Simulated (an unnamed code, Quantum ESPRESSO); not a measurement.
# Are band offsets transitive? CuCl, GaP and Si

How the rows were computed: Quantum ESPRESSO 7.5, LDA with GBRV files. Each pair is a 5 + 5 layer (110) superlattice with atoms on ideal cubic sites at the pair's mean lattice constant; bulk valence tops are placed on the mean potential of each half. An offset X/Y is the valence top of Y less that of X.

```tsv
interface	a (Å)	valence offset (eV)
CuCl/GaP	5.356	+0.321
GaP/Si	5.38	+0.278
```

To predict: What is the offset CuCl/Si, computed at a = 5.336 Å?

By hand: If offsets were properties of the bulk crystals alone, they would add: +0.321 + (+0.278) = +0.599 eV.

**The withheld run.** +0.615 eV; the sum misses by −0.016 eV. The rule holds within 0.05 eV. The three lattice constants differ by up to 0.8 %, so strain shifts of the valence tops enter the miss along with interface dipoles.

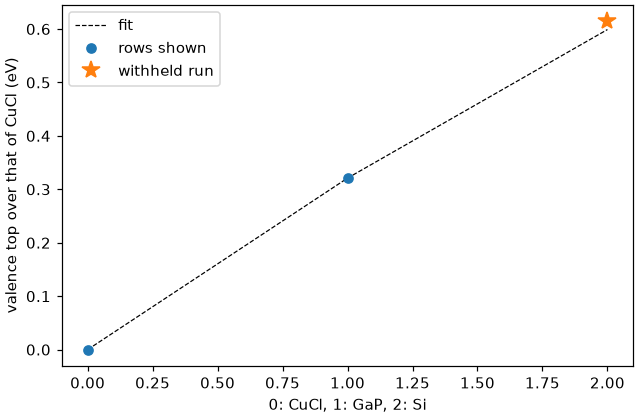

The rows shown, the fit and the withheld run.

Caveats: No interface relaxation, no spin-orbit coupling, thickness untested.

Wall times in the study that this comes from, which may hold more runs than are used here (LDA), on shared hosts:

| program | run | formula | atoms | k-mesh | cutoff | hardware | runs | wall time |
| --- | --- | --- | --- | --- | --- | --- | --- | --- |
| Quantum ESPRESSO's pw.x | SCF | various | 4 to 20 | 6×8×1 to 6×8×8 | 40 Ry | 4 MPI ranks of Arm Neoverse V1 | 6 | 7.2 s to 14 min each |
| Quantum ESPRESSO's pw.x | bands at fixed density | CuCl; GaP; Si | 4 | – | 40 Ry | 4 MPI ranks of Arm Neoverse V1 | 4 | 8.5 to 29 s each |
| Quantum ESPRESSO's average.x | – | various | 4 to 20 | – | – | 1 thread of Arm Neoverse V1 | 6 | 0.47 to 0.55 s each |
| Quantum ESPRESSO's pw.x | SCF | CuCl; Si; CuSi2Cl | 4 to 20 | 6×8×1 to 6×8×8 | 40 Ry | 4 MPI ranks of Arm Neoverse V2 | 3 | 8.1 s to 13 min each |
| Quantum ESPRESSO's pw.x | bands at fixed density | CuCl; Si | 4 | – | 40 Ry | 4 MPI ranks of Arm Neoverse V2 | 2 | 8.6 to 20 s each |
| Quantum ESPRESSO's average.x | – | CuCl; Si; CuSi2Cl | 4 to 20 | – | – | 1 thread of Arm Neoverse V2 | 3 | 0.47 to 0.55 s each |

Each time is that of one step. Some steps read the files of earlier runs, which need not all be listed here.

[Logs are printed without paths, hosts, clocks, repeated set-up lines and the standing remarks that a program may print on its own settings, such as how far it seeks lower states.]
